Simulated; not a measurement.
# A single-molecule junction: meta-phenylene with thiolate ends, between Au (111) faces with adatoms

Aim: how well does this molecule conduct, and through which levels?

Main program and level: unnamed code; DFT PBE, plane waves, PAW; relaxation of a junction, electrodes held but for their tips, in the first sound run; inputs show where later runs differ.

## Step 1: The structure

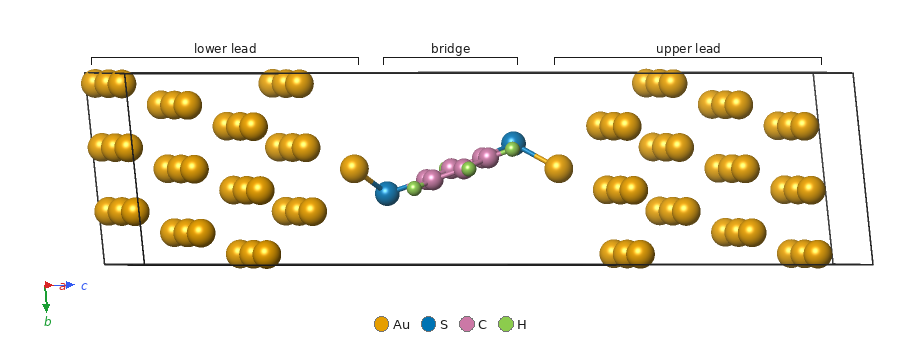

The starting structure, seen from the side, with the c axis across the page (gold orange, sulfur blue, carbon pink, hydrogen green).

The cell holds 86 atoms: 74 Au, 2 S, 6 C and 4 H. Cell: a = 8.825 Å, b = 8.825 Å, c = 29.584 Å, α = 90.0°, β = 90.0°, γ = 60.0°. Electrodes: Au (111) 3x3 face with an adatom; the apex atoms were set 8.304 Å apart; the free molecule is Sc1cccc(S)c1. Regions: lower lead, 37 atoms (37 Au); bridge, 12 atoms (2 S, 6 C and 4 H); upper lead, 37 atoms (37 Au). The structure is stacked along c, and the current runs across the ab planes.

## Step 2: Relaxing the junction

The bridge and the electrodes' tips relax, while 72 atoms stay at the lead's spacing, so that the ends still repeat as a lead.

Contents of input.yaml:

```yaml
crystal:
  lattice:
    - [8.8246926292, 0.0, 0.0]
    - [4.4123463146, 7.6424079975, 0.0]
    - [0.0, 0.0, 29.5836812443]
  atoms:
    - { symbol: Au, position: [0.722222222, 0.722222222, 0.0] }
    - { symbol: Au, position: [0.722222222, 0.055555556, 0.0] }
    - { symbol: Au, position: [0.722222222, 0.388888889, 0.0] }
    - { symbol: Au, position: [0.055555556, 0.722222222, 0.0] }
    - { symbol: Au, position: [0.055555556, 0.055555556, 0.0] }
    - { symbol: Au, position: [0.055555556, 0.388888889, 0.0] }
    - { symbol: Au, position: [0.388888889, 0.722222222, 0.0] }
    - { symbol: Au, position: [0.388888889, 0.055555556, 0.0] }
    - { symbol: Au, position: [0.388888889, 0.388888889, 0.0] }
    - { symbol: Au, position: [0.833333333, 0.833333333, 0.081185877] }
    - { symbol: Au, position: [0.833333333, 0.166666667, 0.081185877] }
    - { symbol: Au, position: [0.833333333, 0.5, 0.081185877] }
    - { symbol: Au, position: [0.166666667, 0.833333333, 0.081185877] }
    - { symbol: Au, position: [0.166666667, 0.166666667, 0.081185877] }
    - { symbol: Au, position: [0.166666667, 0.5, 0.081185877] }
    - { symbol: Au, position: [0.5, 0.833333333, 0.081185877] }
    - { symbol: Au, position: [0.5, 0.166666667, 0.081185877] }
    - { symbol: Au, position: [0.5, 0.5, 0.081185877] }
    - { symbol: Au, position: [0.944444444, 0.944444444, 0.162371755] }
    - { symbol: Au, position: [0.944444444, 0.277777778, 0.162371755] }
    - { symbol: Au, position: [0.944444444, 0.611111111, 0.162371755] }
    - { symbol: Au, position: [0.277777778, 0.944444444, 0.162371755] }
    - { symbol: Au, position: [0.277777778, 0.277777778, 0.162371755] }
    - { symbol: Au, position: [0.277777778, 0.611111111, 0.162371755] }
    - { symbol: Au, position: [0.611111111, 0.944444444, 0.162371755] }
    - { symbol: Au, position: [0.611111111, 0.277777778, 0.162371755] }
    - { symbol: Au, position: [0.611111111, 0.611111111, 0.162371755] }
    - { symbol: Au, position: [0.055555556, 0.055555556, 0.243557632] }
    - { symbol: Au, position: [0.055555556, 0.388888889, 0.243557632] }
    - { symbol: Au, position: [0.055555556, 0.722222222, 0.243557632] }
    - { symbol: Au, position: [0.388888889, 0.055555556, 0.243557632] }
    - { symbol: Au, position: [0.388888889, 0.388888889, 0.243557632] }
    - { symbol: Au, position: [0.388888889, 0.722222222, 0.243557632] }
    - { symbol: Au, position: [0.722222222, 0.055555556, 0.243557632] }
    - { symbol: Au, position: [0.722222222, 0.388888889, 0.243557632] }
    - { symbol: Au, position: [0.722222222, 0.722222222, 0.243557632] }
    - { symbol: Au, position: [0.5, 0.5, 0.319060498] }
    - { symbol: S, position: [0.279083238, 0.63029554, 0.372800227] }
    - { symbol: C, position: [0.417710338, 0.556806888, 0.421120979] }
    - { symbol: C, position: [0.575780159, 0.557371168, 0.421330595] }
    - { symbol: C, position: [0.683510528, 0.500000748, 0.459407115] }
    - { symbol: C, position: [0.633150166, 0.442630459, 0.497483587] }
    - { symbol: C, position: [0.474515961, 0.443194951, 0.497693101] }
    - { symbol: C, position: [0.367294972, 0.500000953, 0.459407012] }
    - { symbol: S, position: [0.409377133, 0.369706299, 0.546013785] }
    - { symbol: H, position: [0.616406501, 0.602588386, 0.392027634] }
    - { symbol: H, position: [0.806716029, 0.500000628, 0.459407154] }
    - { symbol: H, position: [0.718993515, 0.397413155, 0.526786589] }
    - { symbol: H, position: [0.244007138, 0.500000978, 0.459406964] }
    - { symbol: Au, position: [0.5, 0.5, 0.599753624] }
    - { symbol: Au, position: [0.277777778, 0.277777778, 0.67525649] }
    - { symbol: Au, position: [0.277777778, 0.611111111, 0.67525649] }
    - { symbol: Au, position: [0.277777778, 0.944444444, 0.67525649] }
    - { symbol: Au, position: [0.611111111, 0.277777778, 0.67525649] }
    - { symbol: Au, position: [0.611111111, 0.611111111, 0.67525649] }
    - { symbol: Au, position: [0.611111111, 0.944444444, 0.67525649] }
    - { symbol: Au, position: [0.944444444, 0.277777778, 0.67525649] }
    - { symbol: Au, position: [0.944444444, 0.611111111, 0.67525649] }
    - { symbol: Au, position: [0.944444444, 0.944444444, 0.67525649] }
    - { symbol: Au, position: [0.388888889, 0.388888889, 0.756442368] }
    - { symbol: Au, position: [0.388888889, 0.722222222, 0.756442368] }
    - { symbol: Au, position: [0.388888889, 0.055555556, 0.756442368] }
    - { symbol: Au, position: [0.722222222, 0.388888889, 0.756442368] }
    - { symbol: Au, position: [0.722222222, 0.722222222, 0.756442368] }
    - { symbol: Au, position: [0.722222222, 0.055555556, 0.756442368] }
    - { symbol: Au, position: [0.055555556, 0.388888889, 0.756442368] }
    - { symbol: Au, position: [0.055555556, 0.722222222, 0.756442368] }
    - { symbol: Au, position: [0.055555556, 0.055555556, 0.756442368] }
    - { symbol: Au, position: [0.5, 0.5, 0.837628245] }
    - { symbol: Au, position: [0.5, 0.833333333, 0.837628245] }
    - { symbol: Au, position: [0.5, 0.166666667, 0.837628245] }
    - { symbol: Au, position: [0.833333333, 0.5, 0.837628245] }
    - { symbol: Au, position: [0.833333333, 0.833333333, 0.837628245] }
    - { symbol: Au, position: [0.833333333, 0.166666667, 0.837628245] }
    - { symbol: Au, position: [0.166666667, 0.5, 0.837628245] }
    - { symbol: Au, position: [0.166666667, 0.833333333, 0.837628245] }
    - { symbol: Au, position: [0.166666667, 0.166666667, 0.837628245] }
    - { symbol: Au, position: [0.611111111, 0.611111111, 0.918814123] }
    - { symbol: Au, position: [0.611111111, 0.944444444, 0.918814123] }
    - { symbol: Au, position: [0.611111111, 0.277777778, 0.918814123] }
    - { symbol: Au, position: [0.944444444, 0.611111111, 0.918814123] }
    - { symbol: Au, position: [0.944444444, 0.944444444, 0.918814123] }
    - { symbol: Au, position: [0.944444444, 0.277777778, 0.918814123] }
    - { symbol: Au, position: [0.277777778, 0.611111111, 0.918814123] }
    - { symbol: Au, position: [0.277777778, 0.944444444, 0.918814123] }
    - { symbol: Au, position: [0.277777778, 0.277777778, 0.918814123] }
kpoints:
  mp_grid: { grid: [2, 2, 1] }
scf:
  occupations: { method: fermi_dirac, width: 0.1 }
hamiltonian:
  xc: pbe
relax:
  constraints:
    - { sites: [0, 1, 2, 3, 4, 5, 6, 7, 8, 9, 10, 11, 12, 13, 14, 15, 16, 17, 18, 19, 20, 21, 22, 23, 24, 25, 26, 27, 28, 29, 30, 31, 32, 33, 34, 35, 50, 51, 52, 53, 54, 55, 56, 57, 58, 59, 60, 61, 62, 63, 64, 65, 66, 67, 68, 69, 70, 71, 72, 73, 74, 75, 76, 77, 78, 79, 80, 81, 82, 83, 84, 85] }
  f_tol: 0.05
  max_steps: 35
```

Launch:

```bash
> dft run input.yaml --threads 16 --pin off --max-ram 61440MiB --backend cuda --events-out ev --progress --plain --runs-dir out
```

Numbers of over 12 decimals in the logs are rounded to 6 here.

What it wrote:

```text
Warning: the atoms were moved onto the symmetric positions of the space group found under crystal.symmetry.tolerance 1.0e-5 (fractional; no operation is sought that the atoms, as they stand in a round, miss by more than twice it, and no atom is moved by as much as it), and the run uses the moved positions. Before a round's move an operation carried an atom to 1.44e-5 Å from where it should land, the largest such dist [...]
[...]
SCF 1 converged in 10 iterations: F = -976414.206194 eV  dr2 = 2.77e-5
[...]
relax step   2: F+E_penalty+E_count = -976414.23037635 eV  Δ(F+E_penalty+E_count) = -2.418e-2 eV  max|allowed force component| = 1.244e0 eV/Å  Δτ_max = 0.1960 Å  (6 SCF iters, dr2 threshold 3.02e-5 eV, accepted)
[...]
SCF 4 converged in 7 iterations: F = -976414.339642 eV  dr2 = 2.89e-6
[...]
relax step   5: F+E_penalty+E_count = -976414.39361594 eV  Δ(F+E_penalty+E_count) = -2.949e-2 eV  max|allowed force component| = 6.595e-2 eV/Å  Δτ_max = 0.1000 Å  (8 SCF iters, accepted)
[...]
SCF 7 converged in 9 iterations: F = -976414.424963 eV  dr2 = 1.73e-8
[...]
relax step   8: F+E_penalty+E_count = -976414.44438697 eV  Δ(F+E_penalty+E_count) = -1.942e-2 eV  max|allowed force component| = 5.626e-2 eV/Å  Δτ_max = 0.1923 Å  (7 SCF iters, dr2 threshold 5.90e-6 eV, accepted)
[...]
SCF 10 converged in 7 iterations: F = -976414.467750 eV  dr2 = 1.62e-6
[...]
relax step  11: F+E_penalty+E_count = -976414.46836612 eV  Δ(F+E_penalty+E_count) = -6.157e-4 eV  max|allowed force component| = 2.688e-1 eV/Å  Δτ_max = 0.1861 Å  (6 SCF iters, dr2 threshold 1.02e-5 eV, accepted)
[...]
SCF 13 converged in 6 iterations: F = -976414.474133 eV  dr2 = 2.07e-8
[...]
- { symbol: Au, position: [0.055556, 0.388889, 0.243558] }
    - { symbol: Au, position: [0.055556, 0.722222, 0.243558] }
    - { symbol: Au, position: [0.388889, 0.055556, 0.243558] }
    - { symbol: Au, position: [0.388889, 0.388889, 0.243558] }
    - { symbol: Au, position: [0.388889, 0.722222, 0.243558] }
    - { symbol: Au, position: [0.722222, 0.055556, 0.243558] }
    - { symbol: Au, position: [0.722222, 0.388889, 0.243558] }
    - { symbol: Au, position: [0.722222, 0.722222, 0.243558] }
    - { symbol: Au, position: [0.495746, 0.506498, 0.316835] }
    - { symbol: S, position: [0.379470, 0.677637, 0.379900] }
    - { symbol: C, position: [0.537026, 0.573216, 0.422964] }
    - { symbol: C, position: [0.696422, 0.573395, 0.423099] }
    - { symbol: C, position: [0.811304, 0.500000, 0.459407] }
    - { symbol: C, position: [0.769817, 0.426605, 0.495715] }
    - { symbol: C, position: [0.610241, 0.426784, 0.495850] }
    - { symbol: C, position: [0.494598, 0.500000, 0.459407] }
    - { symbol: S, position: [0.557106, 0.322363, 0.538914] }
    - { symbol: H, position: [0.728056, 0.632129, 0.394907] }
    - { symbol: H, position: [0.934874, 0.500000, 0.459407] }
    - { symbol: H, position: [0.860185, 0.367871, 0.523907] }
    - { symbol: H, position: [0.371198, 0.500000, 0.459407] }
    - { symbol: Au, position: [0.502245, 0.493502, 0.601979] }
    - { symbol: Au, position: [0.277778, 0.277778, 0.675256] }
    - { symbol: Au, position: [0.277778, 0.611111111, 0.675256] }
    - { symbol: Au, position: [0.277778, 0.944444, 0.675256] }
    - { symbol: Au, position: [0.611111111, 0.277778, 0.675256] }
    - { symbol: Au, position: [0.611111, 0.611111111, 0.675256] }
    - { symbol: Au, position: [0.6111111115, 0.944444, 0.675256] }
    - { symbol: Au, position: [0.944444, 0.277778, 0.675256] }
    - { symbol: Au, position: [0.9444444445, 0.611111111, 0.675256] }
    - { symbol: Au, position: [0.944444, 0.944444, 0.675256] }
    - { symbol: Au, position: [0.388889, 0.388889, 0.756442] }
    - { symbol: Au, position: [0.388889, 0.722222, 0.756442] }
    - { symbol: Au, position: [0.388889, 0.055556, 0.756442] }
    - { symbol: Au, position: [0.722222, 0.388889, 0.756442] }
    - { symbol: Au, position: [0.722222, 0.722222, 0.756442] }
    - { symbol: Au, position: [0.722222, 0.055556, 0.756442] }
    - { symbol: Au, position: [0.055556, 0.388889, 0.756442] }
    - { symbol: Au, position: [0.055556, 0.722222, 0.756442] }
    - { symbol: Au, position: [0.055556, 0.055556, 0.756442] }
    - { symbol: Au, position: [0.5, 0.500000, 0.837628] }
    - { symbol: Au, position: [0.5, 0.833333, 0.837628] }
    - { symbol: Au, position: [0.500000, 0.166667, 0.837628] }
    - { symbol: Au, position: [0.833333, 0.500000, 0.837628] }
    - { symbol: Au, position: [0.833333, 0.833333, 0.837628] }
    - { symbol: Au, position: [0.833333, 0.166667, 0.837628] }
    - { symbol: Au, position: [0.166667, 0.500000, 0.837628] }
    - { symbol: Au, position: [0.166667, 0.833333, 0.837628] }
    - { symbol: Au, position: [0.166667, 0.166667, 0.837628] }
    - { symbol: Au, position: [0.611111, 0.611111111, 0.918814] }
    - { symbol: Au, position: [0.6111111115, 0.944444, 0.918814] }
    - { symbol: Au, position: [0.611111111, 0.277778, 0.918814] }
    - { symbol: Au, position: [0.9444444445, 0.611111111, 0.918814] }
    - { symbol: Au, position: [0.944444, 0.944444, 0.918814] }
    - { symbol: Au, position: [0.944444, 0.277778, 0.918814] }
    - { symbol: Au, position: [0.277778, 0.611111111, 0.918814] }
    - { symbol: Au, position: [0.277778, 0.944444, 0.918814] }
    - { symbol: Au, position: [0.277778, 0.277778, 0.918814] }
```

The job ended after 21 s (1 × NVIDIA GB200 with 16 threads of Arm Neoverse V2, shared host; peak memory 1.9 GiB; 56 s of CPU time).

The steps of the relaxation:

| step | energy less that of the first step (eV) | largest force component (eV/Å) |
| --- | --- | --- |
| 1 | 0.0000 | 0.6954 |
| 2 | -0.0242 | 1.2436 |
| 3 | -0.1579 | 0.2448 |
| 4 | -0.1334 | 0.7812 |
| 5 | -0.1874 | 0.0660 |
| 6 | -0.2011 | 0.0679 |
| 7 | -0.2188 | 0.0768 |
| 8 | -0.2382 | 0.0563 |
| 9 | -0.2524 | 0.0974 |
| 10 | -0.2616 | 0.1008 |
| 11 | -0.2622 | 0.2688 |
| 12 | -0.2665 | 0.0916 |
| 13 | -0.2679 | 0.0288 |

Relaxation step 4 was tried and not accepted.

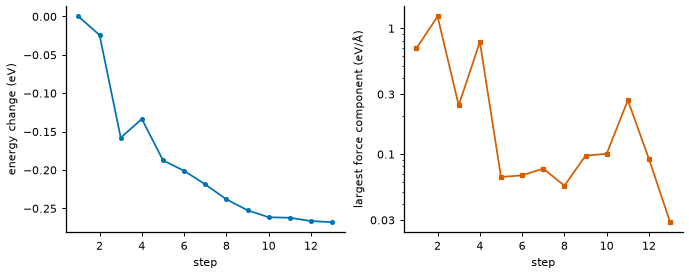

Energy and largest force along the relaxation.

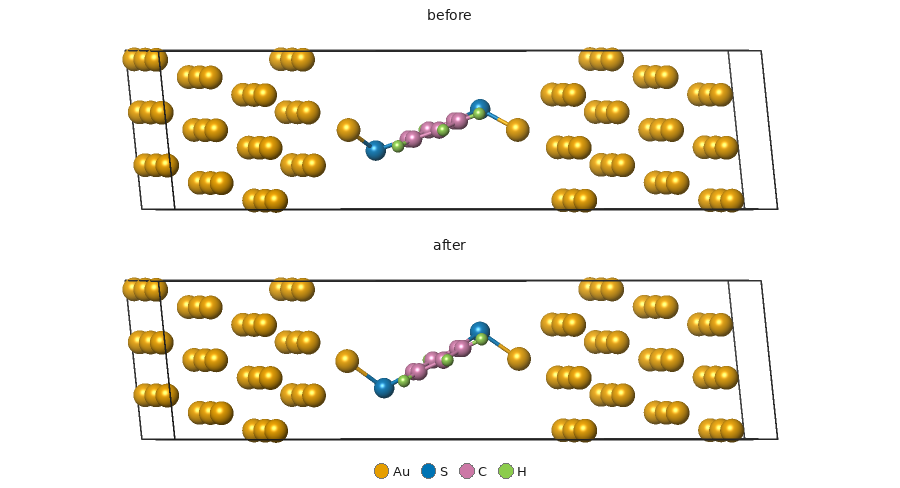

Before and after, at one scale.

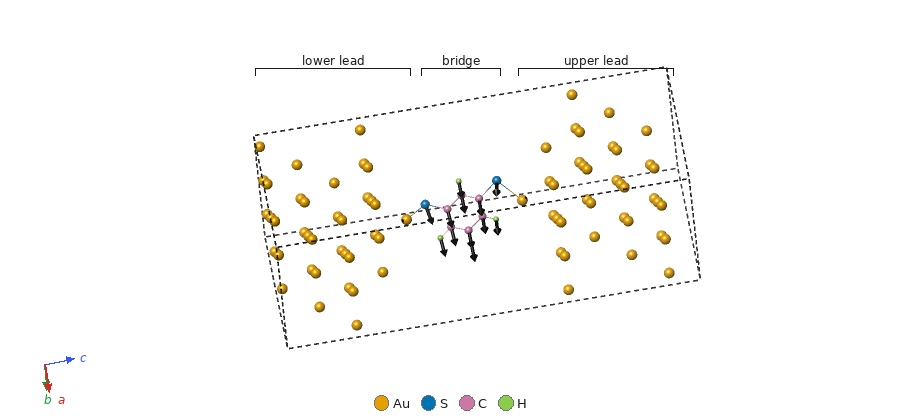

Displacements in the relaxation, exaggerated; the longest in the cell stands for 1.17 Å.

The atoms that moved most (Å):

| atom | dx | dy | dz | length |
| --- | --- | --- | --- | --- |
| S45 | 1.095 | -0.362 | -0.210 | 1.172 |
| S38 | 1.095 | 0.362 | 0.210 | 1.172 |
| C42 | 1.135 | -0.122 | -0.052 | 1.143 |
| C40 | 1.135 | 0.122 | 0.052 | 1.143 |
| H48 | 1.116 | -0.226 | -0.085 | 1.141 |
| H46 | 1.116 | 0.226 | 0.085 | 1.141 |
| C43 | 1.125 | -0.125 | -0.055 | 1.134 |
| C39 | 1.125 | 0.125 | 0.055 | 1.134 |

This step gave:

```yaml
energy_at_zero_smearing: -976413.8367 eV
```

The largest force component on a free atom ends at 0.029 eV/Å, under the limit of 0.05. The apex atoms end 8.44 Å apart, and their nearest bridge atoms lie at 2.29 Å (Au–S) and 2.29 Å (Au–S).

(Part 1 of 3 ends here.)

[Logs are printed without paths, hosts, clocks, repeated set-up lines and the standing remarks that a program may print on its own settings, such as how far it seeks lower states.]

[Hosts, paths, dates, database ids (printed as entryN), source tags and the programs' standing remarks are cut or masked in the printed files.]
